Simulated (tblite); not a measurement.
```xyz
22
charge 0, multiplicity 1
C    -1.8828    1.9012   -0.1050
O    -1.8498    0.4993   -0.0715
B    -0.7617   -0.2404    0.2916
O    -0.8859   -1.5877    0.2373
C    -2.0810   -2.2089   -0.1775
C     0.6450    0.3786    0.7317
C     1.4077    1.0079   -0.4732
Si    2.9089   -0.1282   -0.1676
C     1.7007   -0.6542    1.2051
H    -2.9310    2.2042   -0.1209
H    -1.3929    2.3381    0.7686
H    -1.3868    2.2751   -1.0053
H    -2.3918   -1.8368   -1.1562
H    -2.8832   -2.0119    0.5375
H    -1.8902   -3.2812   -0.2308
H     0.4968    1.1388    1.5046
H     1.5685    2.0787   -0.3633
H     0.8962    0.8552   -1.4219
H     3.2131   -1.0961   -1.2230
H     4.1373    0.5473    0.2637
H     2.0252   -0.4872    2.2304
H     1.3271   -1.6724    1.1419
```

Work out the structure from the coordinates.

The molecule is C5H13BO2Si. Its SMILES string is `COB(OC)C1C[SiH2]C1`. Independent rings (smallest set): 1 of 4 members. Among its groups: Si–H bond. This geometry has C1 symmetry. Coordination, clear cases only: 3 C tetrahedral; 2 O bent; 1 B trigonal planar.

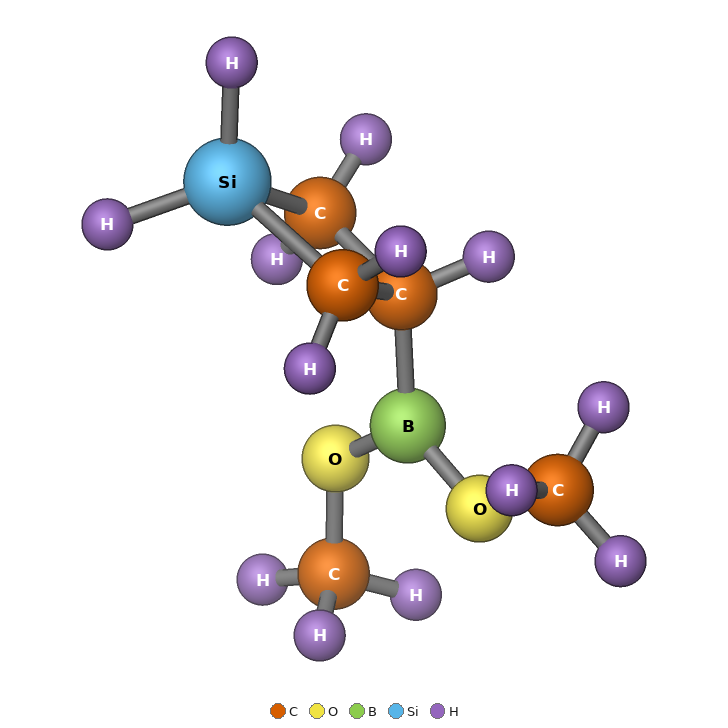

The picture comes from a calculation with tblite.

Timing: the GFN2-xTB harmonic vibrations run behind this (22 atoms in its input) took 1.7 s of wall time on one thread of Arm Neoverse N1, with a peak memory of 0.18 GiB. The host was shared, so the time is rough.
